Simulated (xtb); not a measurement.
## Property calculation, with input and output: CH₅BCl₂Si

System: CH₅BCl₂Si (BCl2(CH2SiH3)).
Method: GFN2-xTB (xtb 6.7.1).

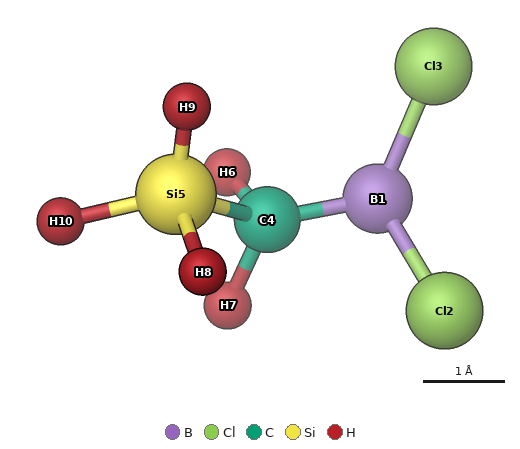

Fig. 1: The input geometry (ball-and-stick view, seen at a tilt; atoms are numbered from 1 in the order of the input). Bond lengths as drawn: B–C 1.42 Å, B–Cl 1.82 to 1.86 Å, C–H 1.07 to 1.27 Å, C–Si 1.78 Å and H–Si 1.18 to 1.55 Å.

The input (mol.json)
```
{"schema_name": "qcschema_molecule", "schema_version": 2, "symbols": ["B", "Cl", "Cl", "C", "Si", "H", "H", "H", "H", "H"], "geometry": [1.04275088, 2.25182222, -1.8625443, 4.39255121, 1.78958009, -0.92530629, -0.31167631, 5.22831283, -0.78904003, -0.06428848, -0.07137496, -1.09180061, -1.23930129, -1.3726347, 1.78372761, -1.81214531, -0.09475654, -2.09555131, 0.66929186, -2.06249434, -2.19445013, 1.0340638, -2.05269233, 3.51013415, -2.43761253, 0.12186655, 2.92651302, -2.49025274, -3.87178616, 1.8160287], "molecular_charge": 0, "molecular_multiplicity": 1}
```

Machine: 1 thread of Arm Neoverse V2, 112 GiB of memory available, shared host.

Command:
```bash
xtb --wbo --fod --parallel 1 -- mol.json > out.txt 2> xtb.err
```

Log
```
* xtb version 6.7.1
########################################################################
[ERROR] Program stopped due to fatal error
-2- reading geometry input 'mol.json' failed
-1- JSON support not enabled
########################################################################
```

Standard error
```
ERROR STOP
Error termination. Backtrace:
abnormal termination of xtb
```

Outcome

| quantity | value |
| --- | --- |
| outcome | refused by the program |

Diagnosis

The program refused the input.

Run time: the xtb run behind this (10 atoms in its input) lasted 0.01 s of wall time on one thread of Arm Neoverse V2. The machine was shared with other jobs, which can slow a run.
